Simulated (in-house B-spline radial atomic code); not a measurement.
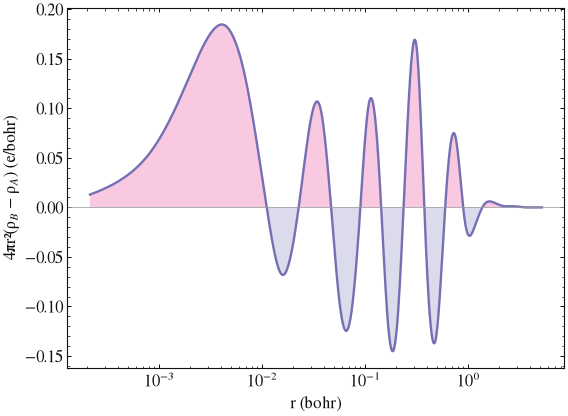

Pu⁹⁺ (Z = 94, 85 electrons) in [Xe] 4f14 5d10 5f3 6s2 6p2 (high spin) was computed by two methods: AM05; revTPSS. Both runs are scalar-relativistic, spin-polarised and spherical. Computed with an in-house B-spline radial code.

The plot shows the radial density of run B less that of run A; on the logarithmic r axis, areas aren't charges.

A is AM05 and B is revTPSS.

### Where does the charge move between the methods?

B holds 0.040 electrons more than A where the difference is positive (most at r = 0.0041 bohr) and as many fewer where it is negative (most at r = 0.19 bohr), out of 85 electrons.

Of two timed runs behind this, the shorter needed 0.25 s of wall time and the longer 0.44 s, on one thread (processor not recorded).
